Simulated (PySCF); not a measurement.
# Run report: C4H7ClO, spin–spin coupling calculation

- system: C4H7ClO
- method: BP86/MINI indirect spin-spin coupling, non-relativistic, gas phase (PySCF 2.14.0)

The geometry comes from this level: GFN2-xTB. It belongs to a series of runs on one base structure; here: BP86/MINI; conv 1e-07. Figures and captions count atoms from 1; the log counts them from 0 in places.

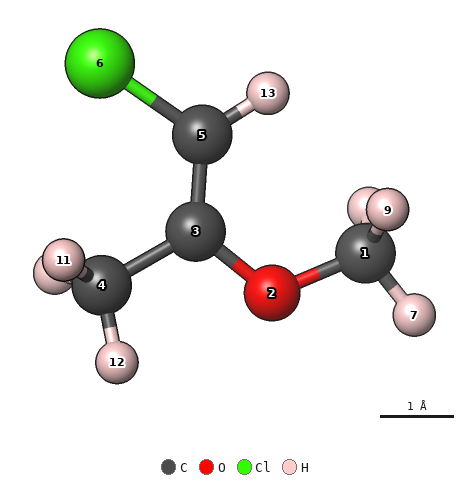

Fig. 1: The structure (ball-and-stick view, seen at a tilt; atoms are numbered from 1 in the order of the input). Bond lengths as drawn: C–C 1.33 to 1.50 Å, C–Cl 1.73 Å, C–H 1.07 to 1.09 Å and C–O 1.36 to 1.41 Å.

### Results in brief

| quantity | value |
| --- | --- |
| outcome | converged |
| total energy | −687.968491 hartree |
| HOMO | −6.57 eV |
| LUMO | −1.83 eV |
| dipole moment | 1.80 D |
| hardware | 1 CPU thread, shared host |
| wall time | 3.7 s |
| peak memory | 0.32 GiB |

Settings chosen away from the usual ones: BP86/MINI; conv 1e-07.

### Input file
```
{"job": {"kind": "j", "xc": "BP86", "basis": "MINI", "scf": {"conv": 1e-07}}, "charge": 0, "multiplicity": 1}
C     -1.950391    -0.401261     0.096492
O     -0.637801    -0.896998    -0.012130
C      0.393174    -0.011958    -0.030439
C      1.719609    -0.701289    -0.134433
C      0.254834     1.311564     0.037939
Cl     1.639546     2.344701     0.010381
H     -2.597789    -1.276350     0.099314
H     -2.088052     0.159484     1.026138
H     -2.205530     0.239281    -0.753161
H      2.288771    -0.564475     0.783108
H      2.299107    -0.286777    -0.955942
H      1.554466    -1.761763    -0.299400
H     -0.674333     1.846327     0.114404
```

The first line tells a small driver script what to run in PySCF; the rest is the geometry in Å.

Launched with:
```bash
OMP_NUM_THREADS=1 python <driver script> task.json out
```

### The program's output
```
final grid: 105392 points
cycle   1  E = -687.9273190977  dE =  6.051e-01  |g| = 3.514e-01  |ddm| = 5.460e+00
cycle   2  E = -687.7308735770  dE =  1.964e-01  |g| = 9.208e-01  |ddm| = 1.843e+00
cycle   3  E = -687.9577052240  dE = -2.268e-01  |g| = 1.692e-01  |ddm| = 1.500e+00
cycle   4  E = -687.9670380248  dE = -9.333e-03  |g| = 6.410e-02  |ddm| = 4.324e-01
cycle   5  E = -687.9683965818  dE = -1.359e-03  |g| = 1.678e-02  |ddm| = 1.224e-01
cycle   6  E = -687.9684876271  dE = -9.105e-05  |g| = 2.556e-03  |ddm| = 2.889e-02
cycle   7  E = -687.9684904974  dE = -2.870e-06  |g| = 3.124e-04  |ddm| = 5.878e-03
cycle   8  E = -687.9684905142  dE = -1.673e-08  |g| = 9.670e-05  |ddm| = 8.198e-04
converged SCF energy = -687.9684905142

Indirect spin-spin couplings (Hz)
  i      j    bonds     total        FC       PSO       DSO        SD
  0 C    1 O    1     25.685    24.771     1.058    -0.145         -
  0 C    2 C    2     -1.565    -1.314    -0.223    -0.029         -
  0 C    3 C    3      2.084     2.212    -0.032    -0.095         -
  0 C    4 C    3      2.688     2.666    -0.016     0.038         -
  0 C    6 H    1     75.006    74.184    -0.117     0.939         -
  0 C    7 H    1     71.675    70.920    -0.246     1.002         -
  0 C    8 H    1     71.717    70.963    -0.246     1.001         -
  0 C    9 H    4     -0.209     0.096     0.021    -0.326         -
  0 C   11 H    4     -0.413    -0.065    -0.026    -0.322         -
  0 C   12 H    4      0.191    -0.090    -0.056     0.337         -
  1 O    2 C    1     28.837    24.021     5.014    -0.198         -
  1 O    3 C    2    -10.167   -10.321     0.166    -0.012         -
  1 O    4 C    2      3.824     2.304     1.519     0.001         -
  1 O    6 H    2     -9.288    -8.564    -0.734     0.010         -
  1 O    7 H    2     -1.412    -1.071    -0.402     0.061         -
  1 O    8 H    2     -1.380    -1.032    -0.408     0.061         -
  1 O    9 H    3     -0.875    -0.949    -0.045     0.119         -
  1 O   10 H    3     -2.226    -2.364    -0.017     0.155         -
  1 O   11 H    3     -0.664    -0.425    -0.083    -0.155         -
  1 O   12 H    3     -0.092    -0.442     0.338     0.012         -
  2 C    3 C    1     30.796    31.874    -1.365     0.287         -
  2 C    4 C    1     46.015    52.816    -7.153     0.352         -
  2 C    6 H    3      4.395     4.951    -0.033    -0.523         -
  2 C    7 H    3      0.069     0.268    -0.212     0.013         -
  2 C    8 H    3      0.028     0.236    -0.214     0.006         -
  2 C    9 H    2     -3.907    -4.106     0.082     0.117         -
  2 C   10 H    2     -3.262    -3.433     0.051     0.119         -
  2 C   11 H    2     -4.141    -4.179    -0.055     0.093         -
  2 C   12 H    2     -1.807    -0.402    -1.226    -0.178         -
  3 C    4 C    2      1.227     1.517    -0.290    -0.000         -
  3 C    6 H    4     -0.530    -0.231     0.014    -0.314         -
  3 C    7 H    4     -0.409    -0.139     0.009    -0.279         -
  3 C    8 H    4     -0.419    -0.145     0.009    -0.283         -
  3 C    9 H    1     69.701    68.605     0.136     0.960         -
  3 C   10 H    1     70.259    69.162     0.125     0.972         -
  3 C   11 H    1     68.309    67.199     0.169     0.942         -
  3 C   12 H    3      2.129     2.636    -0.051    -0.455         -
  4 C    6 H    4     -0.476    -0.097    -0.059    -0.321         -
  4 C    7 H    4      1.047     0.829    -0.044     0.263         -
  4 C    8 H    4      1.064     0.850    -0.045     0.259         -
  4 C    9 H    3      1.934     2.211    -0.250    -0.026         -
  4 C   10 H    3      1.535     1.788    -0.289     0.036         -
  4 C   11 H    3      2.242     2.700    -0.047    -0.411         -
  4 C   12 H    1     99.551    98.696    -0.556     1.411         -
  6 H    7 H    2     -7.773    -6.331     0.550    -1.993         -
  6 H    8 H    2     -7.772    -6.333     0.551    -1.990         -
  6 H    9 H    5     -0.901     0.041     0.200    -1.142         -
  6 H   10 H    5     -0.949     0.052     0.221    -1.222         -
  6 H   11 H    5     -0.513     0.115     0.054    -0.681         -
  6 H   12 H    5     -1.005    -0.155     0.215    -1.065         -
  7 H    8 H    2     -6.699    -5.416     0.519    -1.802         -
  7 H    9 H    5     -0.541     0.006     0.108    -0.655         -
  7 H   10 H    5     -1.074    -0.062     0.265    -1.277         -
  7 H   11 H    5     -0.992    -0.016     0.186    -1.162         -
  7 H   12 H    5      0.886    -0.783    -0.384     2.052         -
  8 H    9 H    5     -1.089    -0.053     0.269    -1.305         -
  8 H   10 H    5     -0.611     0.004     0.133    -0.748         -
  8 H   11 H    5     -0.912    -0.009     0.162    -1.065         -
  8 H   12 H    5      0.882    -0.788    -0.384     2.054         -
  9 H   10 H    2     -8.904    -7.879     0.682    -1.707         -
  9 H   11 H    2     -8.320    -7.108     0.702    -1.914         -
  9 H   12 H    4     -2.258    -0.932     0.203    -1.528         -
 10 H   11 H    2     -8.164    -6.934     0.698    -1.927         -
 10 H   12 H    4     -2.062    -0.696     0.191    -1.558         -
 11 H   12 H    4     -0.842     0.631     0.297    -1.770         -
```

Hardware used: one thread of Arm Neoverse V1. The machine was shared with other jobs.
